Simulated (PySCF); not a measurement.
C₄H₆N₂

The calculation's input:

```
{"job": {"kind": "nmr", "xc": "PBE0", "basis": "pcSseg-1"}, "charge": 0, "multiplicity": 1}
C      1.969453     0.774256    -0.122086
C      0.970941    -0.018293    -0.492424
C     -0.357385    -0.030493     0.138250
N     -0.760989     0.683890     1.106401
C     -1.348896    -0.990193    -0.418693
N     -2.525240    -1.142791    -0.010324
H      1.875360     1.481507     0.687604
H      2.927740     0.750607    -0.611418
H      1.105802    -0.714662    -1.309520
H     -0.081963     1.339221     1.484821
H     -1.018670    -1.609298    -1.248846
H     -2.754955    -0.524436     0.770208
```

Command:

```sh
OMP_NUM_THREADS=1 python probes_run.py task.json out
```

Geometry: GFN2-xTB.

Level of theory: PBE0/pcSseg-1, SCF density, gas phase, non-relativistic in PySCF.

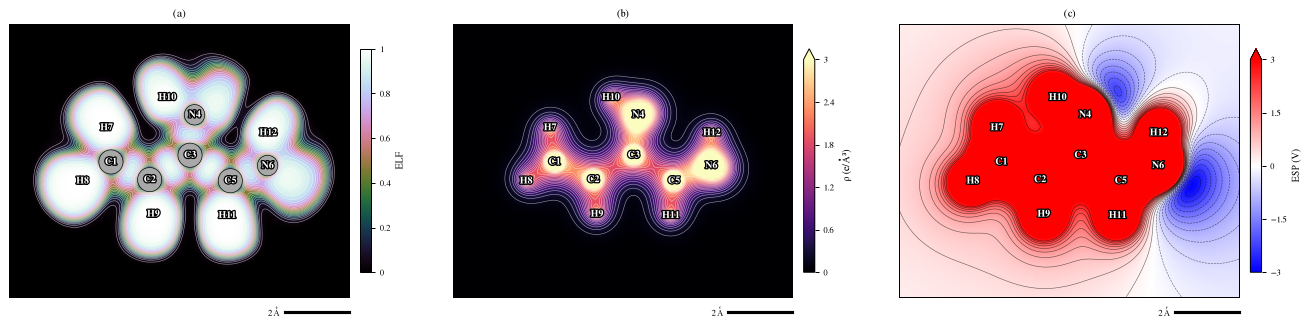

Figure 1. (a) ELF; (b) electron density; (c) electrostatic potential on the molecular plane. Grey discs cover the atomic cores in the ELF map.

### What do the fields say about this system?

- Atoms in the plane: C, N and H.
- C–N (1.25 Å): the density is about 2.9 e/Å³ at the midpoint; the ELF peaks at about 0.90 between the atoms (a multiple bond).
- C–C (1.33 Å): the density is about 2.3 e/Å³ at the midpoint; the ELF peaks at about 0.95 between the atoms; a short, multiple covalent bond.
- N–H (1.02 Å): ρ at the midpoint is about 2.8 e/Å³; the ELF climbs to about 1 towards the hydrogen, as it does in any bond to H; a covalent bond by its length.
- C–C (1.47 Å): ρ at the midpoint is about 1.8 e/Å³; the ELF peaks at about 0.95 between the atoms (localised, covalent bonding).
- C–H (1.08 Å): ρ at the midpoint is about 2 e/Å³; the ELF climbs to about 1 towards the hydrogen: an ordinary covalent bond to hydrogen.
- The ELF also peaks beside N6 and N4, away from the bonds: lone-pair regions.
- In this plane, outside the dense part of the molecule, the potential is most negative (−2.9 V) near N6.

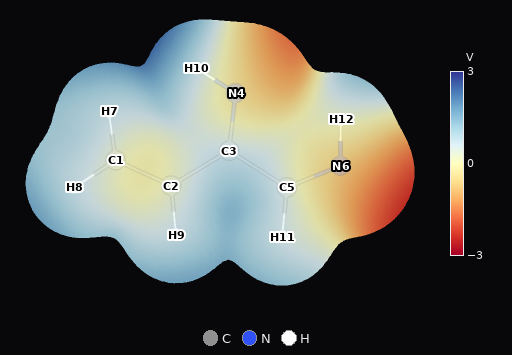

Figure 2. The electrostatic potential painted on the density surface at 0.004 e/bohr³, seen across its widest extent; red is negative and blue positive.

### Which sites attract a positive test charge, and which a negative one?

A positive charge is drawn to the negative regions and a negative charge to the positive ones. The most negative region (about −2.4 V, or −55 kcal/mol for a unit charge) lies over N6, the most positive (about +2.4 V, or +55 kcal/mol for a unit charge) over H10. N6 is a likely acceptor of a hydrogen bond.

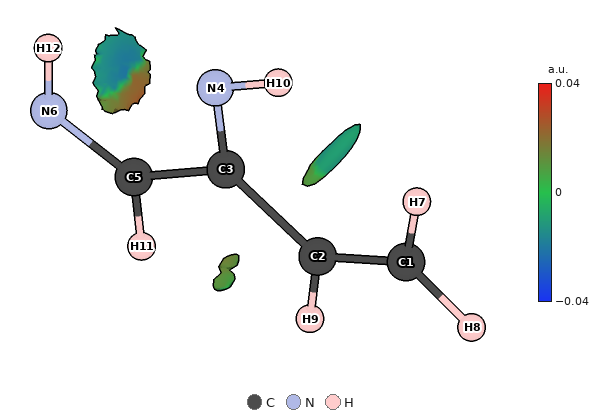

Figure 3. Non-covalent interaction (NCI) plot: the surface where the reduced density gradient is 0.6, for densities under 0.05 a.u., coloured by sign(λ₂)ρ; seen at an oblique angle.

### Which non-covalent interactions does the plot reveal?

H12···N4 (2.4 Å): a hydrogen bond (blue, attractive); between H7 and C1 on one side and H10 and N4 on the other: a weak contact, attractive (blue-green) on one side and crowded (olive to red) on the other; near H9, H11 and C5: mostly steric crowding (olive to red).

The PBE0/pcSseg-1 NMR shielding run behind this (12 atoms in its input) took 25 s of wall time on one thread of Arm Neoverse N1, with a peak memory of 0.62 GiB. The host was shared with other jobs.
